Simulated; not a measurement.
# Bond angles in 48SiO₂–36B₂O₃–8MgO–8CaO (mol %) glass

A 48SiO₂–36B₂O₃–8MgO–8CaO (mol %) glass at 2.41 g/cm³. 89 atoms were held at 3000 K as a melt, then quenched to 300 K at 50 K/ps, with Guillot and Sator's pair potential (2007) with the boron terms of Wang and co-workers (2018); the structure is a snapshot at 300 K.

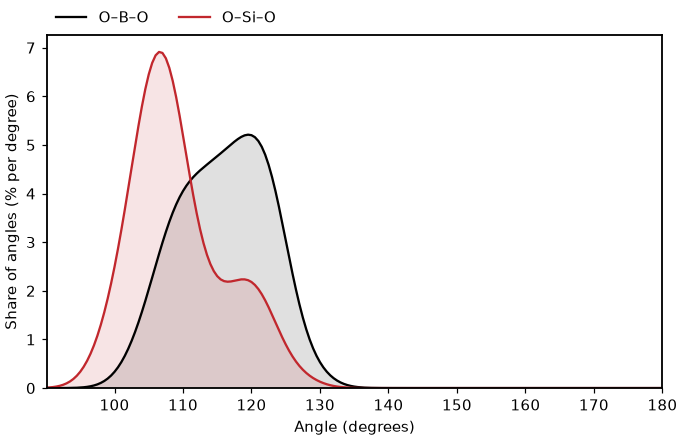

The O–B–O angles average 116.0° with a standard deviation of 6.1°; 14 of the 18 B atoms have three neighbours and 4 four, counted to 1.9 Å. The O–Si–O angles average 109.4° with a standard deviation of 6.5°; nearly all Si atoms have four neighbours. The curves are smoothed by 3°.

Unless a measurement is named, the values are calculated.

Cost of the run (SCF and DOS, RPBE, Ca2Mg2Si12B18O55, 89 atoms, k-mesh 1×1×1, cutoff 420 eV): 26 s of wall time on 4 threads of Arm Neoverse N1, shared host.
